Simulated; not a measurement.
```yaml
crystal:
  periodic: [false, false, false]
  atoms:
    - {symbol: O, position_ang: [-1.236900, -0.600900, 0.923500]}
    - {symbol: Si, position_ang: [-0.282200, 0.088300, 0.041200]}
    - {symbol: Se, position_ang: [1.988200, -0.502000, 0.171300]}
    - {symbol: H, position_ang: [-0.541800, 1.000900, -1.025800]}
basis:
  gaussian: {orbitals: def2-TZVPP}
magnetization: {spin_polarized: true, initial_magnetization: 1}
hamiltonian: {xc: pbe0, dispersion: d4}
output: {forces: true, orbitals: {seedname: orbitals}}
```

Geometry: atoms displaced at random (about 0.1 Å) from a stationary point of GFN2-xTB.

Describe the molecule in this file.

Formula HOSeSi. Its SMILES string is `[O][SiH]=[Se]`. Among its groups: Si–H bond, Si–O bond. It is an open-shell species. All atoms lie on one plane. Coordination: 1 Si trigonal planar.

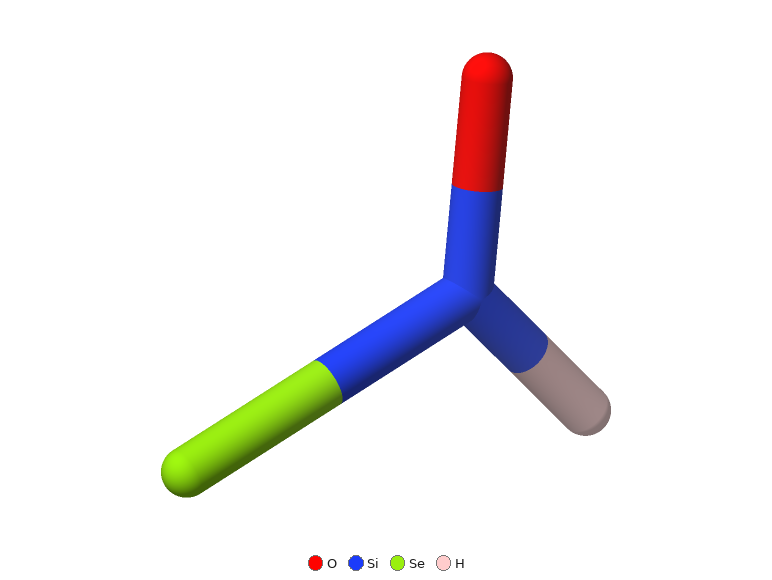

The picture comes from a calculation with the program.

Run time: the PBE0-D4/def2-TZVPP run behind this (4 atoms in its input) took 5.5 s on 4 threads (processor not recorded). The program was a development build.
